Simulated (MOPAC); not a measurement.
**GaHBrCl (SMILES [Cl][GaH][Br]) at PM7**

Aim: the vertical ionisation energy of GaHBrCl at PM7, from 2 runs. 

Program for the calculation: MOPAC 23.2.5.

1 further run of the same task is left out (set aside as unsound or not needed).

### 1 The structure to begin with

GaHBrCl has 4 atoms, charge 0, and is taken as a singlet. As SMILES, `[Cl][GaH][Br]`. Geometry: optimised at PM7.

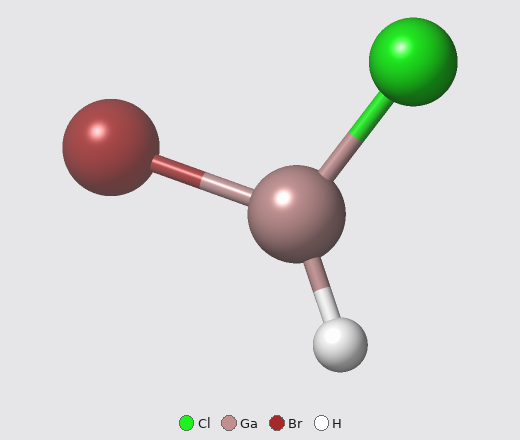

The structure, seen from a chosen angle (chlorine green, gallium pink, bromine red, hydrogen white).

### 2 Vibrational wavenumbers at PM7

File calc.mop:

```
PM7 FORCE THERMO(200,600,200) AUX(PRECISION=9) THREADS=1
BrClGaH

Cl -1.929941 1 -0.154304 1 -0.485251 1
Ga 0.124369 1 0.214815 1 -0.060241 1
Br 1.040566 1 -1.607428 1 0.893668 1
H 0.784684 1 1.539058 1 -0.387460 1
```

Command:

```bash
$ mopac calc.mop
```

calc.out:

```text
MOPAC v23.2.5
PM7 CALCULATION RESULTS
[...]
           Empirical Formula: H Cl Ga Br  =     4 atoms
      MOLECULAR POINT GROUP   :   Cs
[...]
 DIPOLE           X         Y         Z       TOTAL
 POINT-CHG.     2.971    -2.897     0.000     4.150
 HYBRID        -0.500     0.401    -0.000     0.641
 SUM            2.471    -2.496    -0.000     3.512
          GRADIENT NORM =   0.00129
[...]
          ZERO POINT ENERGY       6.358 KCAL/MOL
[...]
 FREQUENCY           112.90         Ga2 -- Br3         +42.2% (160.7%)      0.0%
[...]
 FREQUENCY           330.48         Ga2 -- Br3         +60.6% (108.8%)     99.4%
[...]
 FREQUENCY           433.14         Ga2 -- H 4         +99.0% ( 98.7%)      0.0%
[...]
 FREQUENCY           453.17         Cl1 -- Ga2         +74.5% (100.7%)     99.7%
[...]
 FREQUENCY           562.07         Ga2 -- H 4         +98.3% ( 96.8%)      0.1%
[...]
 FREQUENCY          2555.68         Ga2 -- H 4         +99.9% (100.0%)    100.0%
[...]
   TEMP. (K)   PARTITION FUNCTION   H.O.F.    ENTHALPY  HEAT CAPACITY ENTROPY
                                   KCAL/MOL   CAL/MOLE    CAL/K/MOL  CAL/K/MOL
 298.00  VIB.     0.4108D+01                  1138.0669     7.4180     6.6270
         ROT.     0.2384D+06                   888.2803     2.9808    27.5855
         INT.     0.9793D+06                  2026.3473    10.3988    34.2126
         TRA.     0.2454D+28                  1480.4672     4.9680    41.5672
         TOT.                      -58.946    3506.8144    15.3668    75.7798
 200.00  VIB.     0.2195D+01                   492.1605     5.5515     4.0235
         ROT.     0.1311D+06                   596.1613     2.9808    26.3968
[...]
           FORCE CONSTANT IN CARTESIAN COORDINATES (Millidynes/A)
    ATOM   CHEMICAL       X               Y               Z
   NUMBER   SYMBOL  FORCE CONSTANT  FORCE CONSTANT  FORCE CONSTANT
      1      Cl        2.967498        0.143438        0.036999
      2      Ga        4.109566        4.878295        0.492195
      3      Br        0.422739        2.250928        0.038702
      4       H        1.200214        2.808362        0.102978
[...]
 * JOB ENDED NORMALLY *
[...]
```

Wall time 0.1 s (1 thread of AMD EPYC 9R14 (Zen 4), shared host).

### 3 The doublet cation: the energy at PM7

File run.mop:

```
PM7 CHARGE=1 1SCF UHF DISP DOUBLET AUX(PRECISION=6) T=10M THREADS=1
BrClGaH charge 1

Cl -1.929941 1 -0.154304 1 -0.485251 1
Ga 0.124369 1 0.214815 1 -0.060241 1
Br 1.040566 1 -1.607428 1 0.893668 1
H 0.784684 1 1.539058 1 -0.387460 1
```

Command:

```bash
$ mopac run.mop
```

run.out:

```text
MOPAC v23.2.5
PM7 CALCULATION RESULTS
[...]
           Empirical Formula: H Cl Ga Br  =     4 atoms
      MOLECULAR POINT GROUP   :   Cs
[...]
     SCF FIELD WAS ACHIEVED
[...]
                              SUM =        177.07862 KCAL/MOL = FINAL HEAT OF FORMATION
          TOTAL ENERGY            =       -554.72124 EV
          ELECTRONIC ENERGY       =      -1055.17242 EV
          CORE-CORE REPULSION     =        500.45118 EV
          COSMO AREA              =        114.24 SQUARE ANGSTROMS
          COSMO VOLUME            =        100.88 CUBIC ANGSTROMS
          IONIZATION POTENTIAL    =         15.801828 EV
          ALPHA SOMO LUMO (EV)    =        -15.813 -5.568
          BETA  SOMO LUMO (EV)    =        -15.802 -9.781
          NO. OF ALPHA ELECTRONS  =          9
          NO. OF BETA  ELECTRONS  =          8
          MOLECULAR WEIGHT        =        186.0999         POINT GROUP:  Cs
[...]
                             CARTESIAN COORDINATES
   1   Cl       -1.929941000    -0.154304000    -0.485251000
   2   Ga        0.124369000     0.214815000    -0.060241000
   3   Br        1.040566000    -1.607428000     0.893668000
   4    H        0.784684000     1.539058000    -0.387460000
           Empirical Formula: H Cl Ga Br  =     4 atoms
      MOLECULAR POINT GROUP   :   Cs
[...]
              NET ATOMIC CHARGES AND DIPOLE CONTRIBUTIONS
  ATOM NO.   TYPE          CHARGE      No. of ELECS.   s-Pop       p-Pop       d-Pop
    1         Cl          -0.155668        7.1557     1.99200     5.16012     0.00355
    2         Ga           0.444636        2.5554     1.22707     1.32830
    3         Br           0.550511        6.4495     1.91316     4.53370     0.00263
    4          H           0.160521        0.8395     0.83948
 DIPOLE           X         Y         Z       TOTAL
 POINT-CHG.     4.441     0.540     1.018     4.588
 HYBRID        -0.349    -0.622     0.142     0.727
 SUM            4.092    -0.082     1.160     4.254
[...]
                    (S**2)  =    0.751829
[...]
 * JOB ENDED NORMALLY *
[...]
```

Wall time 0.04 s (1 thread of AMD EPYC 9R14 (Zen 4), shared host).

### 4 Outcome

At PM7:

| quantity | value |
| --- | --- |
| run 2, PM7: heat of formation | -58.9 kcal/mol |
| run 2, PM7: lowest harmonic wavenumber | 113 cm⁻¹ |
| run 2, PM7: highest harmonic wavenumber | 2556 cm⁻¹ |
| run 2, PM7: zero-point energy | 26.6 kJ/mol |
| doublet cation: total energy | -20.38563 Eh |
| doublet cation: HOMO energy (over α and β) | -15.80 eV |
| doublet cation: LUMO energy (over α and β) | -9.78 eV |
| doublet cation: dispersion energy | -0.61 kJ/mol |
| doublet cation: heat of formation | 177.1 kcal/mol |
| doublet cation: ⟨S²⟩ | 0.752 |
| vertical ionisation energy (to the doublet cation) | 10.235 eV |

What this shows: The vertical ionisation energy comes to 10.23 eV (988 kJ/mol). All 6 modes (run 2, PM7) are real, so the shape is a minimum at this level.
